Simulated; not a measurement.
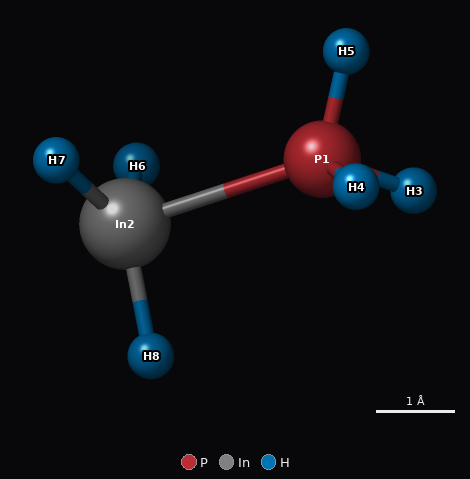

*The structure (ball-and-stick view, seen at a tilt; atoms are numbered from 1 in the order of the input). Sticks mark near contacts.*

# Run report: InPH₆, single-point calculation

InPH₆, computed with wB97M-V/def2-TZVP, RKS, core potentials def2-TZVP.

The geometry was optimised with r2SCAN/def2-SVP.

## Input
```yaml
crystal:
  periodic: [false, false, false]
  atoms:
    - {symbol: P, position_ang: [-0.598952, 0.062888, -1.036906]}
    - {symbol: In, position_ang: [0.834562, -0.101141, 1.383883]}
    - {symbol: H, position_ang: [-2.012538, -0.076629, -1.037378]}
    - {symbol: H, position_ang: [-0.328293, -0.858411, -2.083617]}
    - {symbol: H, position_ang: [-0.536035, 1.246280, -1.820039]}
    - {symbol: H, position_ang: [0.029231, 1.243966, 2.128801]}
    - {symbol: H, position_ang: [2.389898, 0.140545, 0.652010]}
    - {symbol: H, position_ang: [0.314427, -1.714499, 1.757346]}
basis:
  gaussian:
    orbitals: def2-TZVP
magnetization:
  spin_polarized: false
hamiltonian:
  xc: {name: wB97M-V}
```

Run as:
```bash
dft run job.yaml --threads 1 --pin off --max-ram 3480MiB --events-out events.jsonl --progress --plain --runs-dir runs
```

## The program's output
```
Functional definition: wB97M-V
  name "wB97M-V"
  parameter omega = 0.3/bohr
  parameter cx = 0.15
  parameter cx01 = 1.007
  parameter cx10 = 0.259
  parameter css00 = 0.443
  parameter css04 = -1.437
  parameter css10 = -4.535
  parameter css20 = -3.390
  parameter css43 = 4.278
  parameter cos00 = 1.000
  parameter cos10 = 1.358
  parameter cos20 = 2.924
  parameter cos21 = -8.812
  parameter cos60 = -1.390
  parameter cos61 = 9.142
  parameter b = 6.0
  parameter c = 0.01
  gx(w, u) = 1 - cx + cx01*u + cx10*w
  gss(w, u) = css00 + css04*u^4 + css10*w + css20*w^2 + css43*w^4*u^3
  gos(w, u) = cos00 + cos10*w + (cos20 + cos21*u)*w^2 + (cos60 + cos61*u)*w^6
  exchange = spin_sum(e_x_unif_sr(omega)*gx(b97_w, b97_u_x)) + cx*exact_x_sr(omega) + exact_x_lr(omega)
  correlation = spin_sum(e_c_pw_mod_same_spin*gss(b97_w, b97_u_same))
      + integral(e_c_pw_mod_opposite_spin*gos(b97_w_opposite, b97_u_opposite)) + vv10(b, c)
958 factors; their error is unknown
258 factors; integrals over basis functions are off by at most 1.4e-5 eV
mean field evaluation 1: about -14556.3057 eV, gradient 1.2e1 eV
mean field evaluation 2: about -14556.8114 eV, gradient 4.5e0 eV
mean field evaluation 4: about -14556.8579 eV, gradient 2.5e-1 eV
mean field evaluation 8: about -14556.8875 eV, gradient 1.6e-1 eV
mean field -14556.88752627 eV, -534.9557495777 hartree, gradient 7.6e-5 eV, S^2 0.000000; 0 other end points of the search recorded, 0 dependent functions left out
reference -14556.88760012 eV, -534.9557522916 hartree; 21, 21 occupied and 102, 102 virtual orbitals, 958 factors
Total energy: -14556.88760012 eV, -534.9557522916 hartree
```

## Results in brief

- outcome: converged
- total energy: −534.955752 hartree
- basis functions: 123
- SCF solution under orbital rotations: stable
- hardware: 1 thread of Arm Neoverse V2, 24 GiB of memory available, shared host
- wall time: 13 s
- peak memory: 0.31 GiB
